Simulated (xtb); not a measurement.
**C2H4AlNS (SMILES [NH2][Al]1[CH]=[C]1S): GFN2-xTB**

We compute a structure relaxation of C2H4AlNS. 

The calculation is run with xtb 6.7.1.

5 further runs of the same task are left out: 5 set aside as unsound or not needed.

**1. The molecule**

The species is C2H4AlNS (9 atoms), meant as a singlet with charge 0. As SMILES, `[NH2][Al]1[CH]=[C]1S`. The shape comes from GFN2-xTB, which is rough for such elements, and wasn't checked as a minimum. This is one conformer, not always the lowest. The run starts from this shape.

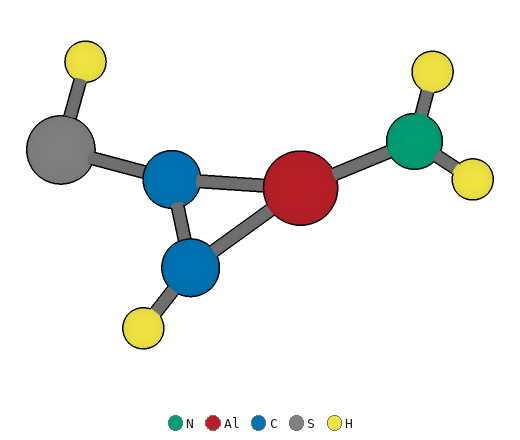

The structure, seen from a chosen angle (nitrogen teal, aluminium red, carbon blue, sulfur grey, hydrogen yellow).

**2. A geometry optimisation at GFN2-xTB**

detailed.inp reads:

```
$chrg 0
$spin 0
$end
```

struc.xyz reads:

```xyz
9
C2H4AlNS
N      0.67837000     0.69078000    -2.23192000
Al     0.37543000    -0.10826000    -0.67638000
C      0.31692000    -1.33840000     0.80350000
C     -0.40776000    -0.19537000     1.11768000
S     -1.25082000     0.01997000     2.67873000
H      0.50927000     1.67277000    -2.43269000
H      1.03241000     0.24531000    -3.07337000
H      0.47199000    -2.21745000     1.42373000
H     -1.72581000     1.23065000     2.39071000
```

Launch:

```
$ xtb struc.xyz -I detailed.inp --opt vtight | tee struc.out
```

The log of the run:

```text
* xtb version 6.7.1
[...]
          :  # basis functions                  36          :
[...]
          :  # electrons                        26          :
[...]
          :  Hamiltonian                  GFN2-xTB          :
[...]
          :  net charge                          0          :
          :  unpaired electrons                  0          :
[...]
   *** convergence criteria satisfied after 14 iterations ***
[...]
   *** GEOMETRY OPTIMIZATION CONVERGED AFTER 24 ITERATIONS ***
[...]
   *** convergence criteria satisfied after 3 iterations ***
[...]
         ::                     SUMMARY                     ::
         :::::::::::::::::::::::::::::::::::::::::::::::::::::
         :: total energy             -13.449217038785 Eh    ::
         :: gradient norm              0.000033008078 Eh/a0 ::
         :: HOMO-LUMO gap              1.765448124141 eV    ::
         ::.................................................::
         :: SCC energy               -13.596843518450 Eh    ::
         :: -> isotropic ES            0.042038997619 Eh    ::
         :: -> anisotropic ES          0.003002446322 Eh    ::
         :: -> anisotropic XC         -0.003028069008 Eh    ::
         :: -> dispersion             -0.004929387177 Eh    ::
         :: repulsion energy           0.147626479665 Eh    ::
         :: add. restraining           0.000000000000 Eh    ::
         :: total charge               0.000000000000 e     ::
         :::::::::::::::::::::::::::::::::::::::::::::::::::::
[...]
        13        2.0000           -0.3376538              -9.1880 (HOMO)
        14                         -0.2727748              -7.4226 (LUMO)
[...]
     #   Z          covCN         q      C6AA      α(0)
     1   7 N        2.504    -0.350    29.070     8.007
     2  13 Al       2.469     0.260    99.089    20.531
     3   6 C        2.773    -0.123    31.121     9.137
     4   6 C        2.792    -0.067    29.660     8.921
     5  16 S        1.919    -0.292   153.701    20.866
     6   1 H        0.861     0.201     1.100     1.643
     7   1 H        0.861     0.196     1.127     1.663
     8   1 H        0.925     0.033     2.549     2.497
     9   1 H        0.923     0.144     1.434     1.873
[...]
     #   Z sym  total        # sym  WBO       # sym  WBO       # sym  WBO
 ---------------------------------------------------------------------------
     1   7 N    3.305 --     2 Al   1.407     7 H    0.896     6 H    0.892
     2  13 Al   3.708 --     1 N    1.407     3 C    1.118     4 C    0.947
     3   6 C    3.945 --     4 C    1.681     2 Al   1.118     8 H    0.938
                             5 S    0.130
     4   6 C    3.752 --     3 C    1.681     5 S    1.051     2 Al   0.947
     5  16 S    2.232 --     4 C    1.051     9 H    0.964     3 C    0.130
     6   1 H    0.958 --     1 N    0.892
     7   1 H    0.961 --     1 N    0.896
     8   1 H    0.998 --     3 C    0.938
     9   1 H    0.979 --     5 S    0.964
 ---------------------------------------------------------------------------
[...]
molecular dipole:
                 x           y           z       tot (Debye)
 q only:        0.535       0.737      -1.991
   full:        0.542       0.772      -2.049       5.733
molecular quadrupole (traceless):
[...]
          | TOTAL ENERGY              -13.449217038785 Eh   |
          | GRADIENT NORM               0.000033008078 Eh/α |
          | HOMO-LUMO GAP               1.765448124141 eV   |
           -------------------------------------------------
[...]
```

Standard error:

```text
normal termination of xtb
```

It also wrote xtbopt.xyz:

```text
9
 energy: -13.449217038785 gnorm: 0.000033008078 xtb: 6.7.1
N            0.67288732978842        0.68755670301436       -2.23423098661080
Al           0.37037623758021       -0.11329771672432       -0.67966499469916
C            0.31650840309260       -1.33871941129227        0.80400977695832
C           -0.41006035399525       -0.19622482451984        1.11607207373951
S           -1.24210498675217        0.02567109707469        2.68206158207150
H            0.34881736069197        1.61761020318604       -2.48836482380631
H            1.19115716880652        0.29970531125281       -3.01773832642786
H            0.47764593593015       -2.21418562536928        1.42786639354622
H           -1.72522709514248        1.23188426337783        2.38997930522861
```

It took 0.43 s on 1 thread of Intel Xeon at 2.50GHz (Skylake/Cascade Lake), shared host.

Step by step:

```csv
step,energy from the first frame kept (eV)
0,0.0000
1,-0.0001
2,-0.0001
3,-0.0001
4,-0.0002
5,-0.0002
6,-0.0003
7,-0.0003
8,-0.0003
9,-0.0004
10,-0.0004
11,-0.0004
12,-0.0005
13,-0.0005
14,-0.0006
15,-0.0006
16,-0.0006
17,-0.0007
18,-0.0007
19,-0.0007
20,-0.0008
21,-0.0008
22,-0.0008
23,-0.0008
```

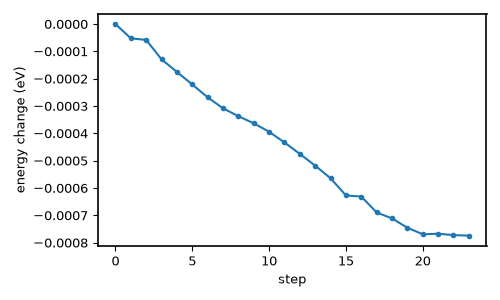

Energy along the run.

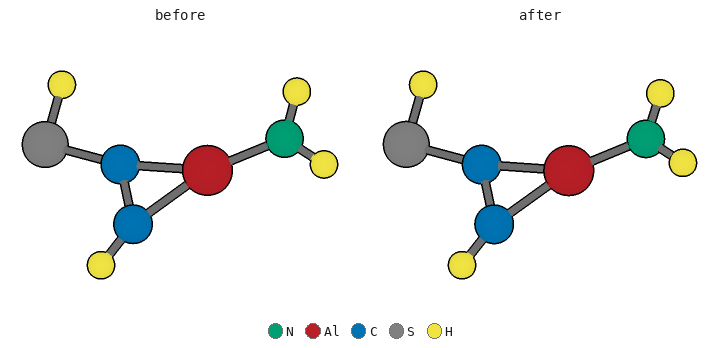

Before and after, at one scale.

After the run. Bond lengths: N1–Al2 1.775 Å, Al2–C3 1.925 Å, Al2–C4 1.960 Å, C3–C4 1.389 Å, C4–S5 1.787 Å, N1–H6 1.017 Å, N1–H7 1.016 Å, C3–H8 1.087 Å, S5–H9 1.332 Å. Some angles: N1–Al2–C3 165.3°, N1–Al2–C4 152.8°, C3–Al2–C4 41.9°, Al2–C3–C4 70.4°, Al2–C4–C3 67.7°, Al2–C4–S5 169.4°, C3–C4–S5 122.8°, Al2–N1–H6 125.3°, Al2–N1–H7 126.2°, Al2–C3–H8 162.0°.

**3. What came out**

At GFN2-xTB:

| quantity | value |
| --- | --- |
| total energy at the end | -13.44922 Eh |
| dipole moment | 5.73 D |
| HOMO energy | -9.19 eV |
| LUMO energy | -7.42 eV |
| HOMO–LUMO gap | 1.77 eV |
| dispersion energy | -12.94 kJ/mol |
| mean polarisability (D4 model) | 75.1 bohr³ |

**Reading.** At the final geometry: Bond lengths: N1–Al2 1.775 Å, Al2–C3 1.925 Å, Al2–C4 1.960 Å, C3–C4 1.389 Å, C4–S5 1.787 Å, N1–H6 1.017 Å, N1–H7 1.016 Å, C3–H8 1.087 Å, S5–H9 1.332 Å. Some angles: N1–Al2–C3 165.3°, N1–Al2–C4 152.8°, C3–Al2–C4 41.9°, Al2–C3–C4 70.4°, Al2–C4–C3 67.7°, Al2–C4–S5 169.4°, C3–C4–S5 122.8°, Al2–N1–H6 125.3°, Al2–N1–H7 126.2°, Al2–C3–H8 162.0°. The optimisation took 24 steps and changed the energy by -0.001 eV. Mulliken charges run from -0.35 on N1 to +0.26 on Al2.
